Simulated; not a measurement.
HfZn: single-point calculation

System: HfZn (F-43m, 2 atoms in the cell).
Method: DFT, r2SCAN, plane waves, PAW, no spin polarisation.

The structure was made by swapping elements on the sites of another compound; it need not be a known phase. Figures and captions count atoms from 1; the log counts them from 0 in places.

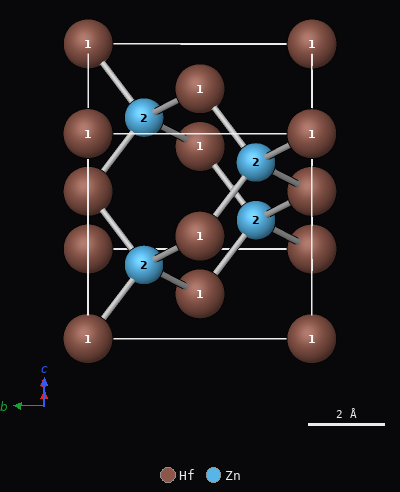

Figure 1. The structure as given in the input (ball-and-stick view of the cell 4 times as large as that of the calculation, set on its symmetry axes, seen at an oblique angle; atoms are numbered from 1 in the order of the input).

## Key numbers

| quantity | value |
| --- | --- |
| outcome | converged |
| space group (tolerance 0.01 Å) | F-43m (216) |
| electrons treated | 38 |
| free energy | −19056.0641 eV |
| Fermi energy | 10.413 eV |
| gap on the k-point mesh | none (metallic) |
| pressure | 0.01 GPa |
| largest force (length of the vector) | under 0.001 eV/Å |
| hardware | 1 thread of Intel Xeon (Granite Rapids), 192 GiB of memory available, shared host |
| wall time | 24 s |
| peak memory | 0.72 GiB |

## Notes

Settings chosen away from the usual ones: basis.ecutwfc set to 550 eV (from 500). Spin–orbit coupling is left out, which matters for Hf.

## The input
```yaml
crystal:
  lattice:
    - [0.0, 2.969688456, 2.969688456]
    - [2.969688456, 0.0, 2.969688456]
    - [2.969688456, 2.969688456, 0.0]
  atoms:
    - { symbol: Hf, position: [0.0, 0.0, 0.0] }
    - { symbol: Zn, position: [0.25, 0.25, 0.25] }
basis:
  ecutwfc: "550 eV"
kpoints:
  mp_grid: { grid: [16, 16, 16] }
hamiltonian:
  xc: r2scan
scf:
  occupations: { method: gaussian, width: 0.1 }
output:
  forces: true
  eigenvalues: true
  stress: true
```

Command:
```bash
dft run input.yaml --threads 1 --pin off --max-ram 2560MiB --backend cpu --events-out ev --progress --plain --runs-dir out
```

## The program's output
```
Engine: dft, x86_64-unknown-linux-gnu
Pseudopotentials: kind: paw
Pseudopotential: Hf, paw, valence charge 26, recommended cutoff 500 eV (meta_gga), Hf.paw
Pseudopotential: Zn, paw, valence charge 12, recommended cutoff 500 eV (meta_gga), Zn.paw
Functional definition: r2SCAN
  parameter k0 = 0.174
  parameter k1 = 0.065
  parameter a1 = 4.9479
  exchange = r2scan_x(k0 = k0, k1 = k1, a1 = a1)
  correlation = r2scan_c
Crystal: 2 atoms, lattice volume = 52.380 Å³
Basis set: ecut = 550 eV, 1471 PW (Γ), exchange–correlation on 144×144×144 points (64 copies of the dense FFT grid, shifted against one another)
Bands: 23, of which v1, the nominal top of the filled ones, is band 19 counted from 1 (18 counted from 0)
Symmetry: 24 space group operations
Space group: F-43m (ITA 216), of the structure as read, at distance tolerance 3.7e-5 Å
k-points: 145 of 4096 (time reversal used)
Non-local potential: Hf, projectors of the file, l = 0: 3, l = 1: 2, l = 2: 2, l = 3: 3
Non-local potential: Zn, projectors of the file, l = 0: 2, l = 1: 2, l = 2: 3, l = 3: 1
PAW form: soft (Blöchl's): semilocal exchange-correlation on the pseudo side does not see the compensation charge
PAW frozen core: Hf, regenerated for the run's functional (the file was generated under x = pbe(κ = 0.804, μ = 0.2195149727645171), c = pbe(β = 0.06672455060314922))
PAW frozen core: Zn, regenerated for the run's functional (the file was generated under x = pbe(κ = 0.804, μ = 0.2195149727645171), c = pbe(β = 0.06672455060314922))
PAW one-centre angular grid: Hf, 974 points (default); XC on 160 Gauss nodes
PAW one-centre angular grid: Zn, 590 points (default); XC on 261 of its mesh's 2673 points in the sphere
Initial density: superposition of atomic densities (neutral atoms: chi_scale 0, normalization atom), corrected by the library's trained network
Initial wavefunctions: pseudopotential atomic-orbital guess
Functional: x = r2scan, c = r2scan; τ floored in thin density (d = 2e-4 eV/Å³)
SCF iter   1: F=—  HF=-19056.089685 eV  |F-HF|=—  |Δ(HF+E_count)|=         —  Δρ=1.28e-2  dr2=9.28e-2  dr2_τ=1.73e-2  ethr=1.77e-3  ⟨swp⟩=5.3  Hψ=12943  notcnv=0
preconditioner: auto → Kerker (q_TF=auto, 2.586 Å⁻¹)  [metal: Δε(μ)=0.001 eV  Ē_g=11.508 eV  σ=0.100 eV  W_gap=0.01  n_scr=14 (ndim 8)  ℏωp=28.1 eV  f_vac=0.002  D(μ)=3.00/eV (n_scr^D=26)]
SCF iter   2: F=—  HF=-19056.065101 eV  |F-HF|=—  |Δ(HF+E_count)|=   2.46e-2  Δρ=5.01e-3  dr2=1.87e-2  dr2_τ=1.08e-3  ethr=2.44e-4  ⟨swp⟩=2.0  Hψ=7258  notcnv=0  defer=2
SCF iter   3: F=—  HF=-19056.063269 eV  |F-HF|=—  |Δ(HF+E_count)|=   1.83e-3  Δρ=3.96e-3  dr2=1.59e-2  dr2_τ=1.12e-4  ethr=4.93e-5  ⟨swp⟩=2.0  Hψ=5790  notcnv=0  defer=2
SCF iter   4: F=—  HF=-19056.064719 eV  |F-HF|=—  |Δ(HF+E_count)|=   1.45e-3  Δρ=2.98e-3  dr2=5.12e-3  dr2_τ=1.35e-4  ethr=4.18e-5  ⟨swp⟩=2.0  Hψ=5537  notcnv=0  defer=2
SCF iter   5: F=—  HF=-19056.063296 eV  |F-HF|=—  |Δ(HF+E_count)|=   1.42e-3  Δρ=1.25e-3  dr2=1.10e-3  dr2_τ=4.31e-6  ethr=1.35e-5  ⟨swp⟩=2.0  Hψ=6675  notcnv=0  defer=2
SCF iter   6: F=—  HF=-19056.063942 eV  |F-HF|=—  |Δ(HF+E_count)|=   6.46e-4  Δρ=3.63e-4  dr2=1.11e-4  dr2_τ=5.62e-6  ethr=2.89e-6  ⟨swp⟩=2.9  Hψ=6125  notcnv=0  defer=2
SCF iter   7: F=—  HF=-19056.064075 eV  |F-HF|=—  |Δ(HF+E_count)|=   1.33e-4  Δρ=2.05e-4  dr2=2.68e-5  dr2_τ=8.77e-7  ethr=2.92e-7  ⟨swp⟩=2.0  Hψ=5541  notcnv=0  defer=2
SCF iter   8: F=—  HF=-19056.064123 eV  |F-HF|=—  |Δ(HF+E_count)|=   4.79e-5  Δρ=7.29e-5  dr2=3.00e-6  dr2_τ=9.02e-8  ethr=7.05e-8  ⟨swp⟩=2.0  Hψ=5787  notcnv=0  defer=2
SCF iter   9: F=—  HF=-19056.064129 eV  |F-HF|=—  |Δ(HF+E_count)|=   6.34e-6  Δρ=2.91e-5  dr2=6.03e-7  dr2_τ=7.05e-9  ethr=7.88e-9  ⟨swp⟩=2.0  Hψ=5945  notcnv=0  defer=2
SCF iter  10: F=—  HF=-19056.064130 eV  |F-HF|=—  |Δ(HF+E_count)|=   4.84e-7  Δρ=1.10e-5  dr2=1.14e-7  dr2_τ=2.56e-9  ethr=1.59e-9  ⟨swp⟩=2.1  Hψ=5866  notcnv=0  defer=2
SCF iter  11: F=-19056.064130 eV  HF=-19056.064130 eV  |F-HF|=3.28e-9  |Δ(HF+E_count)|=   9.06e-8  Δρ=4.31e-6  dr2=1.66e-8  dr2_τ=9.19e-10  ethr=2.63e-10  ⟨swp⟩=5.3  Hψ=13348  notcnv=0
SCF 1 converged in 11 iterations: F = -19056.064130 eV  dr2 = 1.66e-8
  greatest PAW one-centre occupation: 0.998 electrons in one spin orbital (limit 2), on the Hf atom at site 0 (counted from 0), in its partial waves of l = 3
```

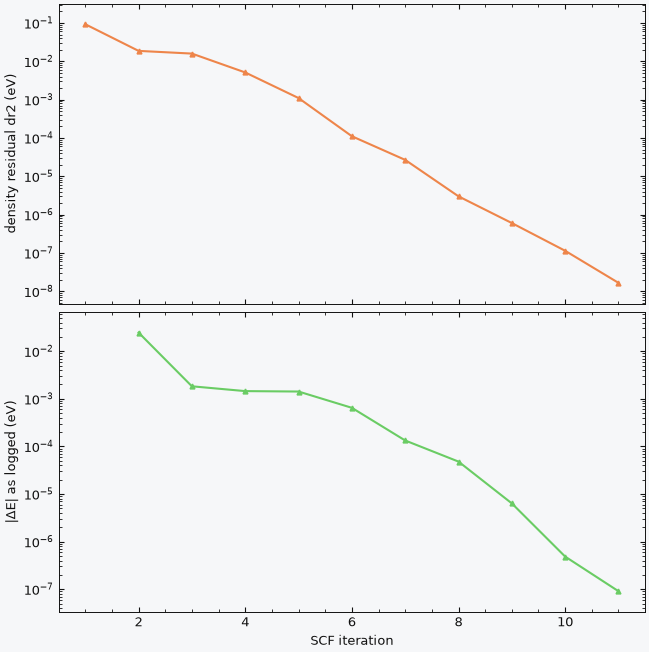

Figure 2. Convergence of the self-consistent field: density residual dr2 and size of the energy change against the SCF iteration. The residual falls at every step.

```
SCF converged after 11 iterations
Free energy (F): -19056.064130 eV
Harris-Foulkes:  -19056.064130 eV  (|F-HF|=3.28e-9)
Internal energy: -19056.049417 eV  (E = F + TS)
E sigma→0 (E₀):  -19056.056774 eV
Entropy (-TS):   -0.014713 eV (-7.356 meV/atom)
Fermi energy:    10.412918 eV
--- Per-component energies (eV) ---
  E_band       = -201.185906
  E_kinetic    = 551.894650
  E_local      = -8395.795942  (includes V_loc(G=0)·N_el)
  E_nonlocal   = -642.831814
  E_hartree    = 3790.693674
  E_xc         = -406.797527
  E_vxc        = -346.841358  (∫ρ·V_xc dr)
  E_paw        = -8789.306610  (= ΣΔE_a)
  E_vpaw       = 1032.874486  (= ΣTr[D̂ρ^β])
  E_aug_tail   = 0.000054  (compensation charges beyond the density's cutoff)
  E_vtau       = 18.123795  (kinetic-family band-sum trace: ∫τ·v_τ [+ j·A + Jᵃ·Aᵃ] dr)
  E_ewald      = -5164.044804
  E_core_change = 0.138903  (= ΣΔE_core)
  E_smearing   = -0.014713  (= −TS)
  E_closure    = -0.000000  (closes the sum)
  Σ components = -19056.064130   (vs F -19056.064130, Δ=0.00e0)
--- Forces (eV/Å), atoms counted from 1 ---
  atom   1  Hf     0.00000000     0.00000000     0.00000000
  atom   2  Zn    -0.00000000     0.00000000    -0.00000000
  max |Σ_I F_I| component: 3.70e-16 eV/Å
--- Stress (GPa, compression-positive) ---
        0.011388       0.000000       0.000000
       -0.000000       0.011388      -0.000000
       -0.000000      -0.000000       0.011388
  P = ⅓ Tr σ = 0.0114 GPa (0.114 kbar)
--- Band table (eV; the first three rows and the last of 145) ---
  k-point 0: bands = ["-54.0849", "-22.0554", "-22.0554", "-22.0554", "-2.5304", "-2.5299", "-2.5299", "-2.5299", "-2.5176", "-2.5176", "-2.5176", "2.6769", "2.6769", "2.6772", "2.6772", "2.6772", "3.1275", "9.9977", "9.9977", "9.9977", "12.6025", "12.6025", "17.3647"]
  k-point 1: bands = ["-54.0848", "-22.0569", "-22.0556", "-22.0556", "-2.5305", "-2.5298", "-2.5298", "-2.5297", "-2.5179", "-2.5179", "-2.5175", "2.6643", "2.6643", "2.6731", "2.6904", "2.6904", "3.1881", "9.9263", "10.0245", "10.0245", "12.5784", "12.5784", "17.4911"]
  k-point 2: bands = ["-54.0847", "-22.0614", "-22.0562", "-22.0562", "-2.5308", "-2.5296", "-2.5296", "-2.5293", "-2.5188", "-2.5188", "-2.5175", "2.6540", "2.6540", "2.6630", "2.7024", "2.7024", "3.3655", "9.7315", "10.0980", "10.0980", "12.5219", "12.5219", "17.7308"]
  k-point 144: bands = ["-54.0835", "-22.0859", "-22.0804", "-22.0702", "-2.5295", "-2.5293", "-2.5289", "-2.5264", "-2.5255", "-2.5251", "-2.5232", "2.5904", "2.6061", "2.6385", "2.7382", "2.7444", "6.3720", "8.9954", "9.3798", "10.6246", "12.1159", "12.9909", "13.1630"]
```

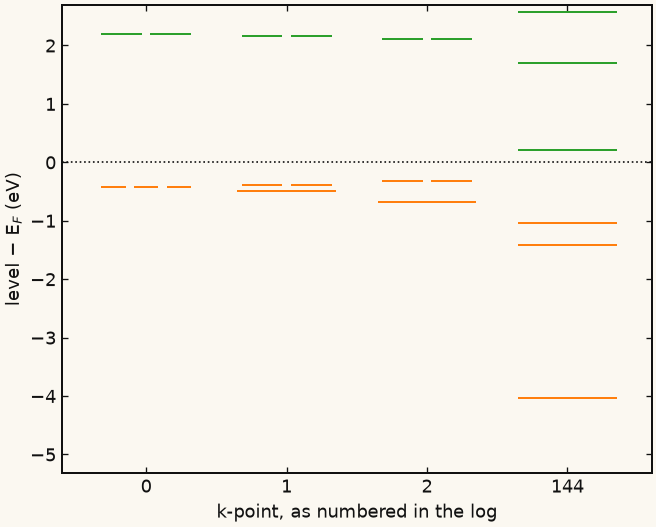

Figure 3. Kohn–Sham levels near the Fermi level (dotted) at the few k-points that the log prints; levels within 0.02 eV of each other stand side by side. The system is metallic on the full mesh.
